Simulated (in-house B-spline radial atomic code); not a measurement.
The americium ion Am²⁴⁺; electrons: [Xe] 4f14 5d3 (high spin). The calculation used an in-house B-spline radial code at this level: scalar-relativistic (spin-free one-electron X2C) LDA (Slater, PW92), spin-polarised, spherical fractional occupations, Fermi nucleus, basis-set limit. Radial functions and radii carry no picture-change correction.

Wanted: the radial probability densities P² of 5p up and 5d up.

5p up: outer maximum at 0.641 bohr, ⟨r⟩ = 0.658 bohr, 3 nodes, eigenvalue −766.6 eV; 5d up: outer maximum at 0.700 bohr, ⟨r⟩ = 0.722 bohr, 2 nodes, eigenvalue −627.3 eV.

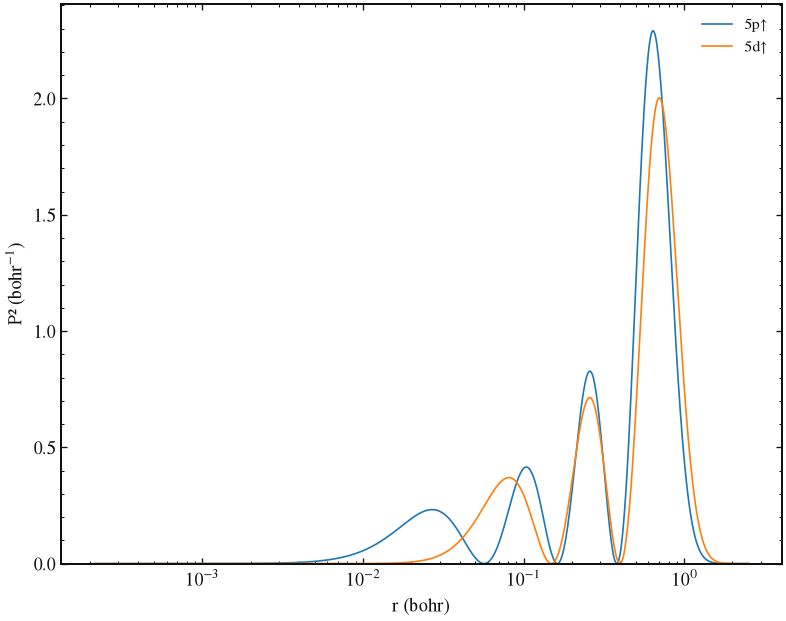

The run behind this needed 0.25 s (wall time) on one thread (processor not recorded).
